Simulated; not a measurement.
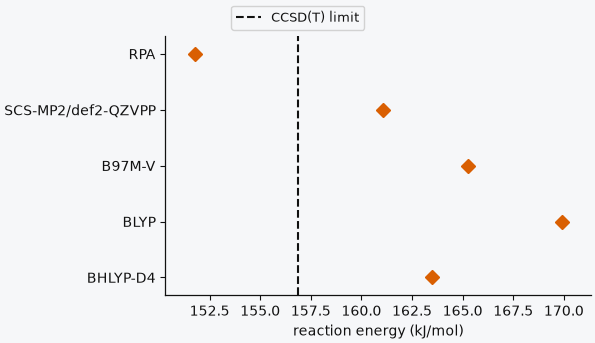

Electronic reaction energy of SiClF (F[Si]Cl) [singlet] + C₂H₆ (CC) → C₂H₅FSi (CC[Si]F) [singlet] + HCl (Cl) (SMILES in brackets) at several levels (functionals in def2-TZVPP unless a basis is named), isolated molecules at PBE0-D4 triple-zeta geometries, minima by their frequencies, no zero-point or thermal terms. The line is frozen-core CCSD(T) at the basis limit (MP2 extrapolated from triple and quadruple zeta, plus CCSD(T) less MP2 in a smaller set). RPA holds a correlation term that converges slowly with the basis, so part of the distance to the limit is basis error. No dispersion term is added to BLYP. The distance of SCS-MP2/def2-QZVPP to the limit includes basis error.

Question: What do zero-point energy and temperature add?

Answer: Zero-point change −13.1 kJ/mol; at 298.15 K and 1 bar the CCSD(T) limit plus thermal terms gives an enthalpy of reaction of 146.8 and a free energy of 144.7 kJ/mol (harmonic PBE0-D4 modes, ideal gas).

Question: Which level comes closest to the line (CCSD(T) limit), and which misses most?

Answer: Closest SCS-MP2/def2-QZVPP (161.1 kJ/mol), against 156.9 kJ/mol; farthest BLYP (169.9 kJ/mol).

Note: one conformer of each flexible molecule.
